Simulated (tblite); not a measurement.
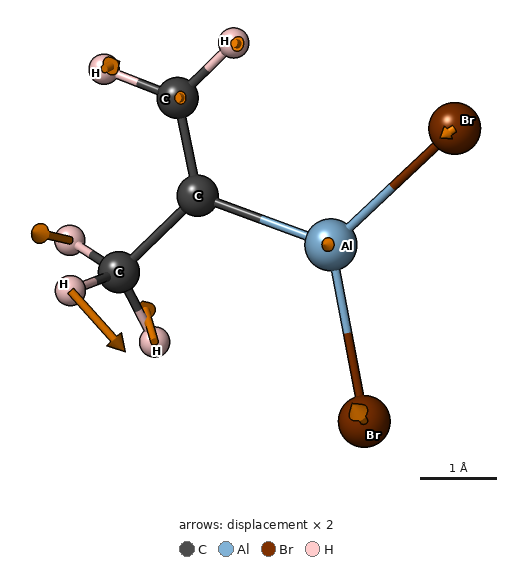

This is a relaxation of C$_{3}$H$_{5}$AlBr$_{2}$. The starting structure is drawn; orange arrows show the displacements, magnified 2 times. The two geometries are superimposed by the best rigid fit.

A ball-and-stick model, seen at a tilt.

These are results of GFN2-xTB geometry optimisation, gas phase (tblite 0.8.0), not measurements. 

Q: Describe the change and its energy.

A: After 101 geometry steps the energy has fallen by 5.21 kcal/mol. An H atom moves most after the best rigid fit: 0.55 Å. Largest moves by element: H 0.55 Å, Br 0.23 Å, Al 0.10 Å, C 0.09 Å. Near-neighbour distances that change, for instance: Al–Br 2.382 → 2.260 Å, C–H 1.124 → 1.089 Å, Al–C 1.988 → 1.975 Å, C–H 1.093 → 1.082 Å. Among the angles between lasting bonds that change: H–C–H 109.6° → 107.1°. Among other motions, groups turn about C–C by about 35°. Cost: 0.54 s on 1 thread of Arm Neoverse V2 (shared host).
